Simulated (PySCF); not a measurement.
C6H6O (SMILES C=CCc1cc1=O)

The calculation's input:

```
{"job": {"kind": "uv", "xc": "PBE0", "basis": "def2-SVPD", "nstates": 6, "ntriplets": 2}, "charge": 0, "multiplicity": 1}
C     -2.265414     0.308284     0.531747
C     -1.297877    -0.348818    -0.077785
C     -0.166918     0.310447    -0.808423
C      1.139657    -0.009687    -0.211042
C      1.789802    -0.669408     0.776949
C      2.570652     0.081966    -0.149166
O      3.611950     0.487578    -0.568446
H     -2.311291     1.385224     0.526694
H     -3.056376    -0.198392     1.056864
H     -1.266514    -1.429993    -0.060482
H     -0.288556     1.397908    -0.810261
H     -0.147744    -0.013944    -1.855290
H      1.684241    -1.300677     1.630914
```

Command:

```sh
OMP_NUM_THREADS=1 python probes_run.py task.json out
```

Geometry: GFN2-xTB.

These are results of PySCF, PBE0/def2-SVPD, SCF density, gas phase, not measurements.

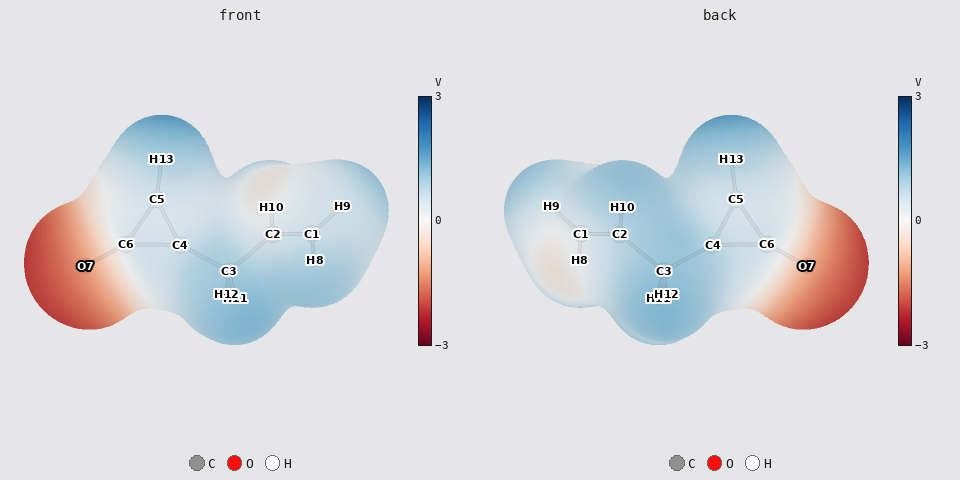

Figure 1. The molecular electrostatic potential painted on the density surface at 0.002 e/bohr³, seen from the front and from behind; red is negative and blue positive.

Q: Which sites attract a positive test charge, and which a negative one?

A: A positive charge is drawn to the negative regions and a negative charge to the positive ones. The most negative region (about −2.1 V) lies over O7, the most positive (about +1.6 V) over H13. O7 is a likely acceptor of a hydrogen bond.

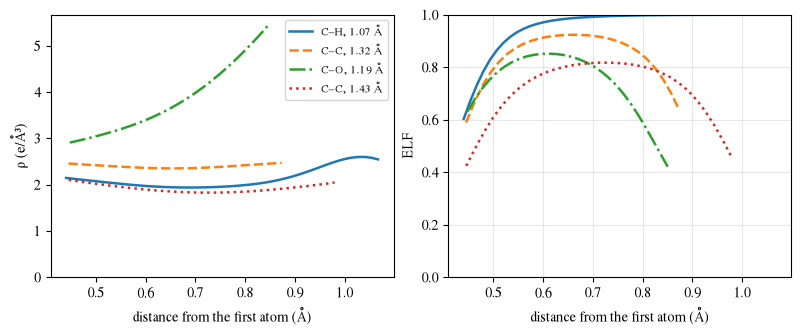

Figure 2. Electron density and ELF along straight lines between neighbouring atoms. The curves leave out the atomic cores.

Q: Compare the contacts.

A: C–H (1.07 Å): the density is about 2 e/Å³ at the midpoint; the ELF climbs to about 1 towards the hydrogen, as it does in any bond to H (an ordinary covalent bond to hydrogen).
C–C (1.32 Å): ρ is about 2.3 e/Å³ halfway; the ELF peaks at about 0.90 between the atoms: a short, multiple covalent bond.
C–O (1.19 Å): the density is about 3.4 e/Å³ at the midpoint; the ELF peaks at about 0.85 between the atoms: a multiple bond.
C–C (1.43 Å): ρ is about 1.8 e/Å³ halfway; the ELF peaks at about 0.80 between the atoms (localised, covalent bonding).

Run time: the TDDFT PBE0/def2-SVPD run behind this (13 atoms in its input) needed 26 s of wall time on one thread of Intel Xeon Platinum 8488C, with a peak memory of 0.73 GiB. The host was shared with other jobs, which can slow a run.
